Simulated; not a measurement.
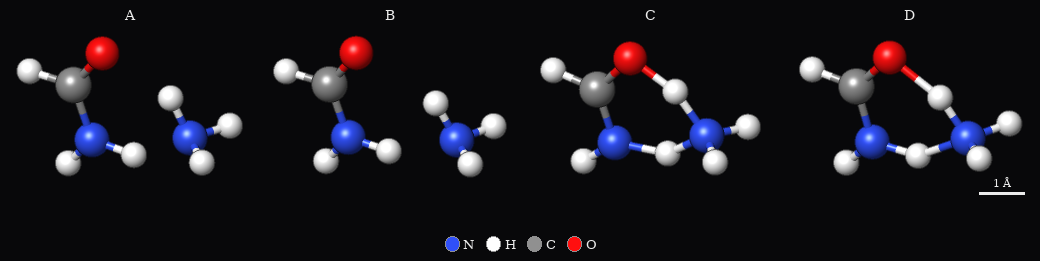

4 geometries from one relaxation of CH₆N₂O, in shuffled order. A ball-and-stick model, seen from a free direction.

The run prepares the start of a later molecular dynamics calculation, from a guessed geometry.

Level of theory: UKS PBE/STO-3G. Settings: collinear spin; force threshold 0.02 eV/Å; at most 40 steps.

### Put them in the order of the run, from the start to the converged end.

B, A, D, C. They are steps 0, 1, 4, 12, at +29.3 kcal/mol, +10.5 kcal/mol, +2.41 kcal/mol relative to the last. The largest move after the best rigid fit is that of an H atom, 0.59 Å. By element the largest moves are H 0.59 Å, O 0.37 Å, N 0.27 Å, C 0.22 Å. Some distances before and after: H–O 2.188 → 1.270 Å, H–N 1.854 → 1.223 Å, H–N 1.025 → 1.325 Å, H–N 1.019 → 1.240 Å. New bonds form: H–N (1.85 → 1.22 Å). Bond angles that change, for instance: H–N–H 120.7° → 141.2°, C–N–H 116.9° → 106.1°, C–N–H 122.1° → 112.7°. Over 11 accepted moves (12 points after the start) the energy falls by 29.3 kcal/mol. Largest force component: 4.4 eV/Å at the start, 0.01 eV/Å at the end. The line search rejected the trial step at point 3 of the run, counted from 0. The run took of the order of 30 core-seconds on a shared host.

Limits of the set-up: STO-3G is a minimal basis, so the numbers are rough.
